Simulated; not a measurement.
# SnO2 monolayer (2H): modes against uniaxial strain along the armchair direction, normal to a, with the width clamped, part 3 of 3

Wanted: the shifts of the zone-centre modes of SnO2 monolayer (2H) with strain.

DFT PBE, scalar-relativistic, plane waves, PAW; PAW set soft_1.

So far, highest optical mode at the zone centre (no LO-TO term) (cm⁻¹): step 5 (zone-centre response at rest) 620; step 7 (strain 5 %) 613.

### 9. Zone-centre modes of the member: uniaxial strain of -3 % along the armchair direction, normal to a, with the width clamped

The zone-centre modes follow for uniaxial strain of -3 % along the armchair direction, normal to a, with the width clamped.

input.yaml

```yaml
crystal:
  lattice:
    - [3.1014260212, 0.0, 0.0]
    - [-1.5507130106, 2.6053363107, 0.0]
    - [0.0, 0.0, 28.7]
  atoms:
    - { symbol: Sn, position: [0.3314566506, 0.6629133012, 0.3484320557] }
    - { symbol: O, position: [0.667605008, 0.335210016, 0.3914703006] }
    - { symbol: O, position: [0.667605008, 0.335210016, 0.3053938108] }
  periodic: [true, true, false]
kpoints:
  mp_grid: { grid: [12, 12, 1] }
hamiltonian:
  xc: pbe
  pseudopotentials: { kind: paw, paw: { folder: soft_1 } }
scf:
  occupations: { method: fixed }
output:
  eigenvalues: true
phonons:
  method: dfpt
```

The run is started by

```console
$ dft run input.yaml --threads 4 --pin off --max-ram 16384MiB --backend cpu --events-out ev --progress --plain --runs-dir out
```

Numbers of over 12 decimals in the logs are rounded to 6 here.

Output:

```text
[...]
Crystal: 3 atoms, lattice volume = 231.903 Å³
Basis set: ecut = 420 eV, 4479 PW (Γ), exchange–correlation on 48×48×384 points (8 copies of the dense FFT grid, shifted against one another)
Bands: 17, of which v1, the nominal top of the filled ones, is band 13 counted from 1 (12 counted from 0)
Symmetry: 4 space group operations
[...]
k-point 42: bands = [... 9 lower, -11.8209, -11.6388, -10.0702, -8.6449, -4.3836, -2.7834, 1.2776, 1.7709]
  ° read free of the cell's end (the report's vacuum.weakly_bound_levels)
[...]
ASR residual: 1.716e-4 → 0.000e0 eV/Å²; symmetrization residual: 1.068e-5 eV/Å²
[...]
ASR residual per site (eV/Å²): 1.72e-4 1.89e-5 1.38e-5
  Γ frequencies (cm⁻¹): 0.00 0.00 0.00 62.63 112.70 340.02 346.50 534.77 623.23
[...]
[key lines of the parts left out:]
SCF converged after 10 iterations
Free energy (F): -7157.115380 eV
Fermi energy:    -8.561010 eV
```

It took 49 s on 4 threads of Arm Neoverse V1, shared host; peak memory 0.95 GiB.

This step gave:

```yaml
sum_rule_residual_before_enforcement: 1.72e-4 eV/Å²
highest_optical_mode_at_the_zone_centre_no_lo_to_term: 623.2 cm⁻¹
lowest_optical_zone_centre_mode: 62.63 cm⁻¹
```

Without the LO-TO term. Patterns of degenerate modes are one choice out of their space. The modes at Γ (shares of kinetic energy by element, %):

```csv
mode,frequency (cm⁻¹),symmetry,Sn %,O %
1,0.0,acoustic,79,21
2,0.0,acoustic,79,21
3,0.0,acoustic,79,21
4,62.6,A2,0,100
5,112.7,B1,0,100
6,340.0,B2,21,79
7,346.5,A1,21,79
8,534.8,B1,21,79
9,623.2,A1,0,100
```

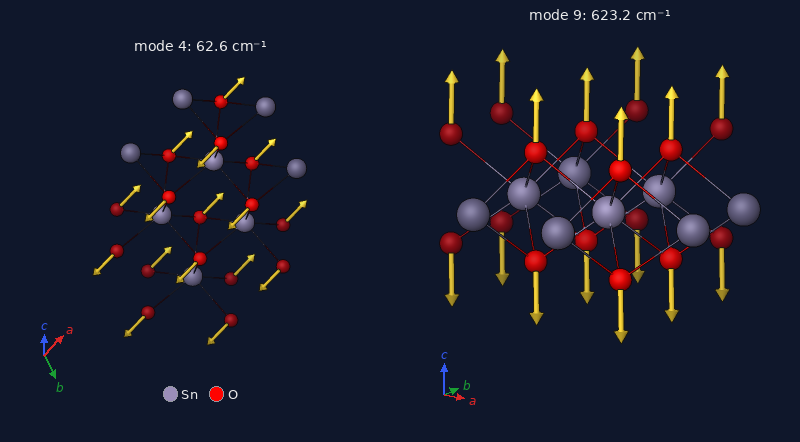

Displacement patterns of modes 4 and 9 at Γ; arrows are exaggerated. 2×2×1 cells are drawn. Some periodic images of atoms are drawn too.

The lowest optical mode is real, 62.6 cm⁻¹, and the highest lies at 623.2 cm⁻¹.

### 10. All members side by side

The members are set side by side, also those not shown above.

Energies are extrapolated to zero smearing, and E0 is that at rest; imaginary frequencies occur in the series; the cell is clamped and the atoms are relaxed. State of the crystal along the series:

```csv
strain (%),E - E0 (meV/atom),gap on mesh (eV)
-3,12.48,0.8399
-2,5.479,0.7777
-1,1.354,0.7145
0,0,0.6505
1,1.318,0.5853
2,5.177,0.5195
3,11.46,0.4531
4,20.06,0.3865
5,30.8,0.3197
```

Optical modes are counted from below at rest and tracked from member to member by their patterns, and modes that stay within 0.3 cm⁻¹ of each other stand once; labels, where given, are those at rest, then, where named, those of the strained cell; imaginary frequencies occur in the series; the cell is clamped and the atoms are relaxed. Optical modes along the series:

```csv
strain (%),optical mode 1 E'' single part (cm⁻¹),optical mode 2 E'' to A2 single part (cm⁻¹),optical mode 3 E' to A1 single part (cm⁻¹),optical mode 4 E' single part (cm⁻¹),optical mode 5 A2'' (cm⁻¹),optical mode 6 A1' to A1 (cm⁻¹)
-3,112.7,62.63,346.5,340,534.8,623.2
-2,84.44,28.18,339.9,334.7,527.7,622.1
-1,35.91,-46.13,332.8,329.6,520.5,620.9
0,-69.36,-69.36,324.9,324.9,513.4,619.6
1,-105.4,-85.23,316.4,320.5,506.2,618.4
2,-132.6,-97.31,307.3,316.4,499,617.1
3,-155.5,-106.7,297.5,312.7,491.9,615.7
4,-175.7,-114.1,287.1,309.4,484.7,614.3
5,-194,-119.4,275.9,306.8,477.7,612.8
```

Value and slope at zero strain of a cubic (a lower polynomial where under five rows exist) through the rows within 2 % of rest. Slopes at rest:

```csv
mode,frequency (cm⁻¹),shift per percent of strain (cm⁻¹)
optical mode 3 E' to A1 single part,324.9,-8.18
optical mode 4 E' single part,324.9,-4.59
optical mode 5 A2'',513.4,-7.18
optical mode 6 A1' to A1,619.7,-1.26
```

### 11. Outcome

```
members                                                          : 9
highest optical mode at the zone centre (no LO-TO term), at rest : 619.6 cm⁻¹
optical mode 3 E' to A1 single part, shift per percent           : -8.18 cm⁻¹
optical mode 4 E' single part, shift per percent                 : -4.59 cm⁻¹
optical mode 5 A2'', shift per percent                           : -7.18 cm⁻¹
optical mode 6 A1' to A1, shift per percent                      : -1.26 cm⁻¹
```

**Reading.** The strain lowers the symmetry: the level at 324.9 cm⁻¹ splits, into 275.9 and 306.8 cm⁻¹ at +5 %. The fastest shift in the table of slopes is -8.2 cm⁻¹ for each percent (optical mode 3 E' to A1 single part). The width is clamped, so the contraction across the strain that a free sheet shows is left out. A mode is imaginary at strain (%) -1, 0, 1, 2, 3, 4 and 5, where this structure is not a minimum. These are harmonic frequencies at zero temperature: anharmonic shifts, linewidths and thermal expansion are left out. Spin-orbit coupling is left out, which can matter for the heavy elements here. The starting cell was built on a prototype and not taken from a measurement. Only the zone centre was solved, so an instability at another wavevector cannot show here. In a sheet the LO-TO splitting vanishes at the zone centre, so no such term is missing here.

[Logs are printed without paths, hosts, clocks, repeated set-up lines and the standing remarks that a program may print on its own settings, such as how far it seeks lower states.]

[Hosts, paths, dates, database ids (printed as entryN), source tags and the programs' standing remarks are cut or masked in the printed files.]
